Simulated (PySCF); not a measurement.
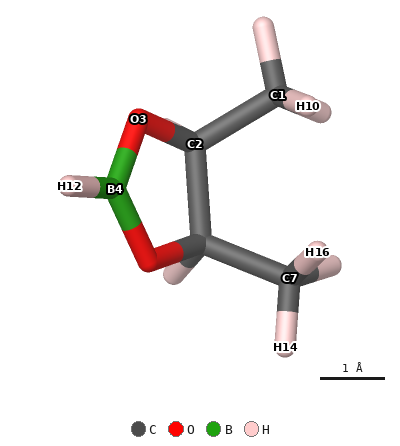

The structure (stick view, seen at a tilt; atoms are numbered from 1 in the order of the input). Bond lengths as drawn: B–H 1.16 Å, B–O 1.35 Å, C–C 1.52 to 1.56 Å, C–H 1.09 to 1.10 Å and C–O 1.42 Å.

**NMR shielding calculation, with input and output: C₄H₉BO₂**

- system: C₄H₉BO₂
- method: GIAO PBE0/pcSseg-1 NMR shielding, non-relativistic, IEF-PCM cyclohexane (PySCF 2.14.0)

The geometry comes from this level: GFN2-xTB. Figures and captions count atoms from 1; the log counts them from 0 in places.

The input
```
{"job": {"xc": "PBE0", "basis": "pcSseg-1", "solvent": "cyclohexane", "kind": "nmr", "pop": false}, "charge": 0, "multiplicity": 1}
C     -1.612103    -0.604736     0.268734
C     -0.399716    -0.596829    -0.655444
O      0.393364    -1.750240    -0.413141
B      1.660772    -1.366201    -0.128342
O      1.833182    -0.023169    -0.166451
C      0.595368     0.596685    -0.485225
C      0.244594     1.622974     0.586066
H     -2.238446     0.262816     0.083172
H     -2.190132    -1.505199     0.076981
H     -1.301668    -0.615576     1.309464
H     -0.746518    -0.648713    -1.696538
H      2.514579    -2.113068     0.117668
H      0.724790     1.115287    -1.445018
H      1.037010     2.365878     0.629149
H     -0.691431     2.118842     0.346599
H      0.168757     1.150193     1.560914
```

The first line tells a small driver script what to run in PySCF; the rest is the geometry in Å.

Run on 1 CPU thread, shared host.

Command:
```bash
OMP_NUM_THREADS=1 python <driver script> task.json out
```

What the program printed
```
coarse grid: 13184 points
cycle   1  E = -332.6318262704  dE =  9.734e-01  |g| = 7.937e-01  |ddm| = 3.405e+00
cycle   2  E = -332.5268126670  dE =  1.050e-01  |g| = 1.116e+00  |ddm| = 1.207e+00
cycle   3  E = -332.7476001503  dE = -2.208e-01  |g| = 8.225e-02  |ddm| = 7.462e-01
cycle   4  E = -332.7488031913  dE = -1.203e-03  |g| = 3.198e-02  |ddm| = 6.921e-02
cycle   5  E = -332.7490391166  dE = -2.359e-04  |g| = 5.479e-03  |ddm| = 2.785e-02
cycle   6  E = -332.7490457771  dE = -6.660e-06  |g| = 8.005e-04  |ddm| = 5.388e-03
final grid: 126808 points
cycle   7  E = -332.8119278223  dE = -4.789e-05  |g| = 1.239e-02  |ddm| = 3.094e-02
cycle   8  E = -332.8119007555  dE =  2.707e-05  |g| = 1.752e-02  |ddm| = 1.816e-02
cycle   9  E = -332.8119576722  dE = -5.692e-05  |g| = 1.153e-03  |ddm| = 1.076e-02
cycle  10  E = -332.8119579487  dE = -2.765e-07  |g| = 2.215e-04  |ddm| = 9.509e-04
cycle  11  E = -332.8119579590  dE = -1.034e-08  |g| = 5.357e-05  |ddm| = 2.237e-04
cycle  12  E = -332.8119579597  dE = -6.655e-10  |g| = 1.540e-05  |ddm| = 6.054e-05
```

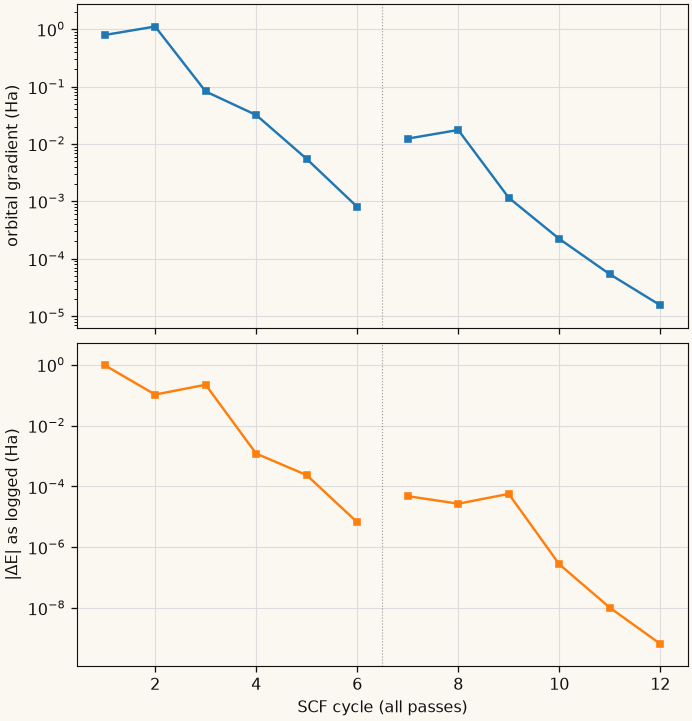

Convergence of the self-consistent field: orbital gradient and size of the energy change against the SCF cycle. The dotted line marks the change from a coarse to the final integration grid. The first 6 cycles use a coarse grid, the final grid takes over at cycle 7, and the field converges after 12 cycles in all.

```
converged SCF energy = -332.8119579597

GIAO shielding tensors (ppm)
atom      isotropic    diamagn.    paramagn.     s11        s22        s33       span
  0 C      167.372     248.403     -81.031    154.314    164.901    182.901     28.587
  1 C      108.066     249.326    -141.260     75.914     98.737    149.547     73.633
  2 O      167.848     394.972    -227.124     39.971    209.331    254.242    214.271
  3 B       73.993     199.806    -125.813     66.102     69.351     86.527     20.424
  4 O      167.872     394.976    -227.104     40.009    209.336    254.271    214.263
  5 C      108.068     249.327    -141.260     75.915     98.744    149.543     73.628
  6 C      167.380     248.405     -81.025    154.334    164.904    182.902     28.569
  7 H       30.781      30.718       0.063     26.089     29.201     37.052     10.964
  8 H       30.093      28.901       1.192     25.820     27.921     36.539     10.719
  9 H       30.516      31.191      -0.675     26.670     30.006     34.872      8.202
 10 H       26.884      31.791      -4.908     24.237     25.148     31.267      7.030
 11 H       27.837      30.239      -2.403     25.303     26.262     31.945      6.643
 12 H       26.883      31.791      -4.908     24.234     25.148     31.267      7.033
 13 H       30.094      28.902       1.192     25.820     27.922     36.540     10.720
 14 H       30.780      30.717       0.064     26.090     29.198     37.054     10.964
 15 H       30.515      31.191      -0.675     26.666     30.008     34.871      8.204
```

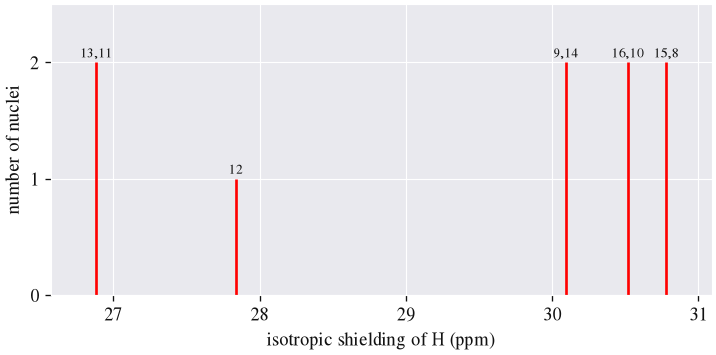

Isotropic shieldings of the hydrogen nuclei in this fixed geometry, labelled by atom number; shielding grows to the right, so chemical shift grows to the left. The least shielded is H13 (26.9 ppm), the most shielded H8 (30.8 ppm).

Summary

- outcome: converged
- total energy: −332.811958 hartree
- HOMO: −7.94 eV
- LUMO: 0.90 eV
- dipole moment: 2.81 D
- isotropic shielding, C: 108.1 to 167.4 ppm
- isotropic shielding, O: 167.8 ppm
- isotropic shielding, B: 74.0 ppm
- isotropic shielding, H: 26.9 to 30.8 ppm
- wall time: 39 s
- peak memory: 0.87 GiB

Hardware: one thread of Intel Xeon at 2.7 GHz. The machine was shared with other jobs.
